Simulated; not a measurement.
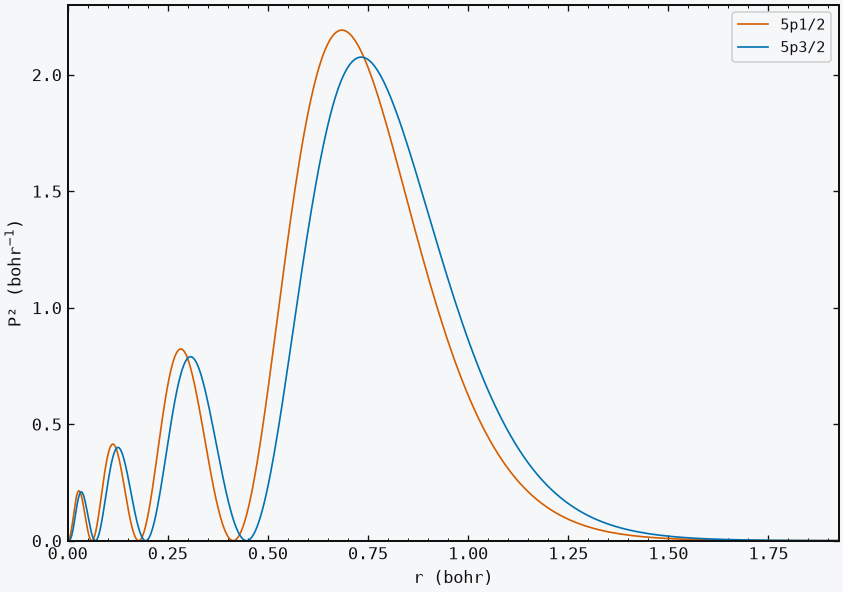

Po²⁴⁺ (Z = 84, 60 electrons) in the configuration [Xe] 4f4 6s2 (4f5/2: 4). Method: Dirac Kohn-Sham, PBE, spin-unpolarised, spherical densities, point nucleus; computed with the in-house radial solver.

```
Z 84
configuration [Xe] 4f4 6s2 5d0 6p0
relativity Dirac
functional pbe,pbe
spin unpolarised
j_filling energy
nucleus point
c 137.035999084
```

The plot shows the radial probability densities P² (large components) of 5p1/2 and 5p3/2.

What does the plot show?

Answer. 5p1/2: outer maximum at 0.685 bohr, ⟨r⟩ = 0.695 bohr, 3 nodes, eigenvalue −732.9 eV; 5p3/2: outer maximum at 0.733 bohr, ⟨r⟩ = 0.741 bohr, 3 nodes, eigenvalue −684.0 eV.

The run behind this needed 0.16 s of wall time on one thread (processor not recorded).
